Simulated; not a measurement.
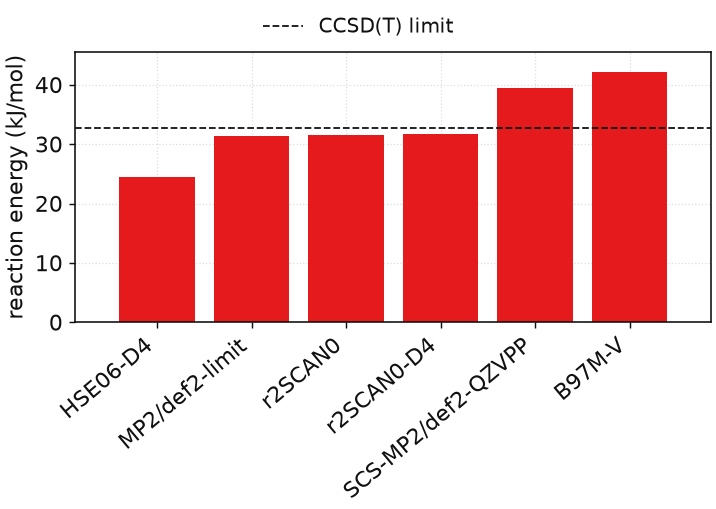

Electronic reaction energy of Al₂H₄O ([AlH2][O][AlH2]) + H₂Se ([SeH2]) → AlH₃Se ([AlH2][SeH]) + AlH₃O ([OH][AlH2]) (SMILES in brackets) at several levels (functionals in def2-TZVPP unless a basis is named), isolated molecules at PBE0-D4 triple-zeta geometries, minima by their frequencies, no zero-point or thermal terms. The line is frozen-core CCSD(T) at the basis limit (MP2 extrapolated from triple and quadruple zeta, plus CCSD(T) less MP2 in a smaller set). No dispersion term is added to r2SCAN0. The distance of SCS-MP2/def2-QZVPP to the limit includes basis error. The limit lies 4.7 kJ/mol from CCSD(T)/def2-TZVPP, so the line itself is uncertain by a part of that.

**What range do the values span, the line included?**

From 24.4 kJ/mol (HSE06-D4) to 42.2 kJ/mol (B97M-V).

**Which level comes closest to the line (CCSD(T) limit), and which misses most?**

Closest r2SCAN0-D4 (31.7 kJ/mol), against 32.8 kJ/mol; farthest B97M-V (42.2 kJ/mol).

Note: no scalar relativity up to krypton; outer-core shells are correlated without core-valence functions, which makes the correlated values less sure.
